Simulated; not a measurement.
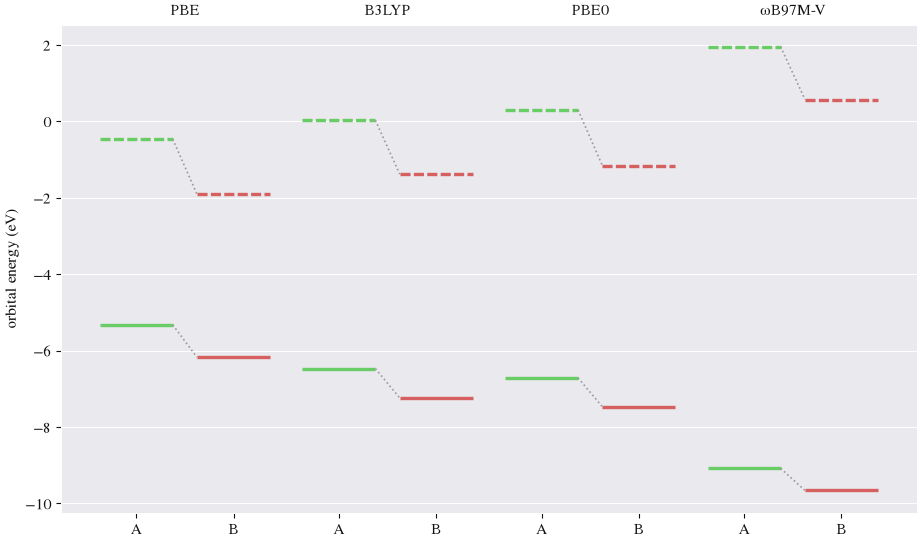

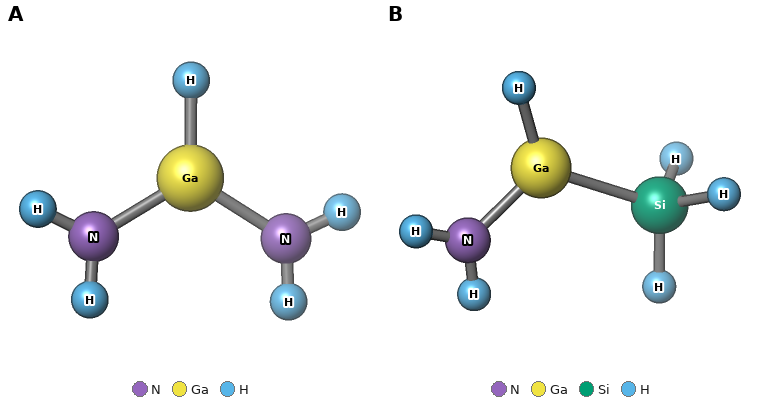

One change: A, GaN₂H₅ (SMILES [NH2][GaH][NH2]), becomes B, GaSiNH₆ (SMILES [NH2][GaH][SiH3]). NH₂ on Ga is replaced by SiH₃. HOMO (solid) and LUMO (dashed) computed in def2-TZVPP at PBE0-D4/def2-TZVP geometries, both minima by their frequencies, gas phase. Empty levels above zero depend strongly on the basis.

Q: What does the change do to HOMO and LUMO?

A: PBE: the HOMO falls by 0.85 eV, the LUMO falls by 1.44 eV, and the separation goes from 4.86 to 4.26 eV. B3LYP: the HOMO falls by 0.76 eV, the LUMO falls by 1.41 eV, and the separation goes from 6.50 to 5.86 eV. PBE0: the HOMO falls by 0.75 eV, the LUMO falls by 1.46 eV, and the separation goes from 7.01 to 6.31 eV. ωB97M-V: the HOMO falls by 0.58 eV, the LUMO falls by 1.38 eV, and the separation goes from 11.03 to 10.23 eV.

Q: Do the functionals agree on the effect?

A: They agree on the direction for both levels; the HOMO shift lies between −0.85 and −0.58 eV and the LUMO shift between −1.46 and −1.38 eV, while the separations themselves differ by up to 6.2 eV between functionals.
